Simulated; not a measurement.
HF: frequency calculation

The run: frequency calculation of HF, SMILES F. Method and program: CCSD(T)/6-31G*, RHF.

The geometry was optimised with CCSD(T)/6-31G*.

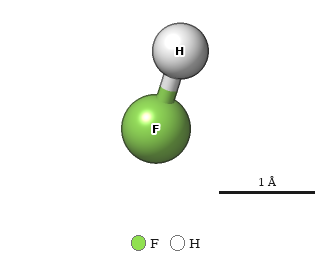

Fig. 1: The input geometry (ball-and-stick view, seen at an oblique angle). Bond lengths as drawn: F–H 0.94 Å.

Key numbers:

| quantity | value |
| --- | --- |
| outcome | converged |
| total energy | −100.188327 hartree |
| SCF energy | −100.002218 hartree |
| MP2 energy | −100.182170 hartree |
| CCSD energy | −100.186600 hartree |
| correlation energy | −0.186108 hartree |
| (T) correction | −0.001727 hartree |
| basis functions | 17 |
| largest force | 0.001 eV/Å |
| T1 diagnostic | 0.006 |
| SCF solution under orbital rotations | stable |
| zero-point energy | 0.009116 hartree |
| wavenumbers, lowest and highest | 4001 cm⁻¹ |
| hardware | 1 thread of AMD EPYC (Zen 3), 16 GiB of memory available, shared host |
| wall time | 2.5 s |
| peak memory | 0.093 GiB |

The input:
```yaml
crystal:
  periodic: [false, false, false]
  atoms:
    - {symbol: F, position_ang: [-0.396508, 0.147013, -0.199678]}
    - {symbol: H, position_ang: [0.396508, -0.147013, 0.199678]}
basis:
  gaussian: {orbitals: "6-31G*"}
accuracy: high
phonons: {}
correlation: {method: ccsd_t}
scf: {omitted_lower_state_checks: [cluster_reference, increment]}
```

Command:
```bash
dft run input.yaml --threads 1 --pin off --max-ram 3480MiB --events-out events.jsonl --progress --plain --runs-dir runs
```

Output:
```
Functional definition: HF
  name "HF"
  exchange = exact_x
  correlation = 0
these checks for a lower state are left out or cut short: cluster_reference, increment
240 factors; integrals over basis functions are off by at most 1.9e-9 eV
mean field evaluation 1: about -2720.2905 eV, gradient 2.3e1 eV
mean field evaluation 2: about -2720.2899 eV, gradient 2.3e1 eV
mean field evaluation 4: about -2721.1928 eV, gradient 1.3e0 eV
mean field evaluation 8: about -2721.1990 eV, gradient 2.1e-5 eV
mean field -2721.19898382 eV, -100.0022181606 hartree, gradient 9.3e-9 eV, S^2 0.000000; 0 other end points of the search recorded, 0 dependent functions left out
1 core orbitals not correlated: weight in the atoms' cores, before any rotation towards them, 1.000 or more for the frozen orbitals, at most 0.000 for the correlated occupied ones
reference -2721.19898382 eV, -100.0022181606 hartree; 4, 4 occupied and 12, 12 virtual orbitals, 240 factors
second order -4.89672758 eV of doubles, -0.00000000 eV of singles
cycle   1  -4.92418384 eV  change   -2.7e-2 eV  update   3.1e-2
cycle   2  -5.00077373 eV  change   -7.7e-2 eV  update   8.1e-3
cycle   3  -5.01731089 eV  change   -1.7e-2 eV  update   3.0e-3
cycle   4  -5.01730366 eV  change    7.2e-6 eV  update   5.0e-4
cycle   5  -5.01734028 eV  change   -3.7e-5 eV  update   1.5e-4
cycle   6  -5.01730888 eV  change    3.1e-5 eV  update   3.9e-5
cycle   7  -5.01728438 eV  change    2.4e-5 eV  update   7.8e-6
cycle   8  -5.01728549 eV  change   -1.1e-6 eV  update   1.3e-6
cycle   9  -5.01728566 eV  change   -1.7e-7 eV  update   1.5e-7
cycle  10  -5.01728559 eV  change    6.6e-8 eV  update   2.5e-8
cycle  11  -5.01728564 eV  change   -5.0e-8 eV  update   8.8e-9
cycle  12  -5.01728573 eV  change   -8.2e-8 eV  update   3.2e-8
cycle  13  -5.01728570 eV  change    2.4e-8 eV  update   6.5e-9
cycle  14  -5.01728570 eV  change    5.7e-9 eV  update   1.1e-9
cycle  15  -5.01728570 eV  change  -1.0e-10 eV  update  1.9e-10
perturbative correction -0.04698337 eV, -0.0017266070 hartree
the calculation of the forces begins
mean field evaluation 16: about -2721.1990 eV, gradient 9.3e-9 eV
these checks for a lower state are left out or cut short: starts, cluster_reference, orbital_swaps, neighbouring_geometries, increment
240 factors; integrals over basis functions are off by at most 1.9e-9 eV
mean field -2721.19897883 eV, -100.0022179770 hartree, gradient 4.7e-10 eV, S^2 0.000000; 0 other end points of the search recorded, 0 dependent functions left out
[... from here on the field's lines of each further geometry are left out, up to the last ...]
1 core orbitals not correlated: weight in the atoms' cores, before any rotation towards them, 1.000 or more for the frozen orbitals, at most 0.000 for the correlated occupied ones
reference -2721.19507047 eV, -100.0020743476 hartree; 4, 4 occupied and 12, 12 virtual orbitals, 240 factors
second order -4.90027160 eV of doubles, -0.00000000 eV of singles
cycle   1  -4.92735438 eV  change   -2.7e-2 eV  update   3.1e-2
cycle   2  -5.00426895 eV  change   -7.7e-2 eV  update   8.1e-3
cycle   3  -5.02091267 eV  change   -1.7e-2 eV  update   3.0e-3
cycle   4  -5.02089690 eV  change    1.6e-5 eV  update   5.1e-4
cycle   5  -5.02093259 eV  change   -3.6e-5 eV  update   1.5e-4
cycle   6  -5.02090053 eV  change    3.2e-5 eV  update   4.0e-5
cycle   7  -5.02087573 eV  change    2.5e-5 eV  update   7.8e-6
cycle   8  -5.02087691 eV  change   -1.2e-6 eV  update   1.3e-6
cycle   9  -5.02087709 eV  change   -1.9e-7 eV  update   1.6e-7
cycle  10  -5.02087708 eV  change    1.1e-8 eV  update   3.0e-8
cycle  11  -5.02087706 eV  change    2.0e-8 eV  update   9.7e-9
cycle  12  -5.02087706 eV  change    1.3e-9 eV  update   3.8e-8
cycle  13  -5.02087703 eV  change    3.0e-8 eV  update   9.9e-9
cycle  14  -5.02087702 eV  change    6.3e-9 eV  update   1.9e-9
cycle  15  -5.02087702 eV  change  -7.5e-11 eV  update  3.3e-10
perturbative correction -0.04712702 eV, -0.0017318861 hartree
the calculation of the forces begins
these checks for a lower state are left out or cut short: starts, cluster_reference, orbital_swaps, neighbouring_geometries, increment
240 factors; integrals over basis functions are off by at most 1.9e-9 eV
mean field -2721.20254586 eV, -100.0023490630 hartree, gradient 1.2e-8 eV, S^2 0.000000; 0 other end points of the search recorded, 0 dependent functions left out
1 core orbitals not correlated: weight in the atoms' cores, before any rotation towards them, 1.000 or more for the frozen orbitals, at most 0.000 for the correlated occupied ones
reference -2721.20254586 eV, -100.0023490630 hartree; 4, 4 occupied and 12, 12 virtual orbitals, 240 factors
second order -4.89317934 eV of doubles, -0.00000000 eV of singles
cycle   1  -4.92100730 eV  change   -2.8e-2 eV  update   3.1e-2
cycle   2  -4.99727510 eV  change   -7.6e-2 eV  update   8.0e-3
cycle   3  -5.01370703 eV  change   -1.6e-2 eV  update   3.0e-3
cycle   4  -5.01370799 eV  change   -9.7e-7 eV  update   5.0e-4
cycle   5  -5.01374567 eV  change   -3.8e-5 eV  update   1.4e-4
cycle   6  -5.01371547 eV  change    3.0e-5 eV  update   3.9e-5
cycle   7  -5.01369138 eV  change    2.4e-5 eV  update   7.7e-6
cycle   8  -5.01369240 eV  change   -1.0e-6 eV  update   1.3e-6
cycle   9  -5.01369254 eV  change   -1.4e-7 eV  update   1.5e-7
cycle  10  -5.01369251 eV  change    3.0e-8 eV  update   2.8e-8
cycle  11  -5.01369260 eV  change   -9.2e-8 eV  update   1.2e-8
cycle  12  -5.01369258 eV  change    1.9e-8 eV  update   9.7e-9
cycle  13  -5.01369240 eV  change    1.8e-7 eV  update   3.1e-8
cycle  14  -5.01369238 eV  change    1.7e-8 eV  update   7.7e-9
cycle  15  -5.01369237 eV  change    1.5e-8 eV  update   2.1e-9
cycle  16  -5.01369237 eV  change   7.5e-10 eV  update  2.7e-10
perturbative correction -0.04684081 eV, -0.0017213680 hartree
the calculation of the forces begins
Total energy: -2726.26325289 eV, -100.1883266161 hartree
Atom 0 at    -0.396508     0.147013    -0.199678 Å, force     0.001126    -0.000417     0.000567 eV/Å
Atom 1 at     0.396508    -0.147013     0.199678 Å, force    -0.001126     0.000417    -0.000567 eV/Å
Dipole moment:     0.340453    -0.126229     0.171449 e Å
Vibrations: 4001.29 cm⁻¹, zero-point energy 0.248048 eV
Checks for a lower state left out: cluster_reference, increment
```
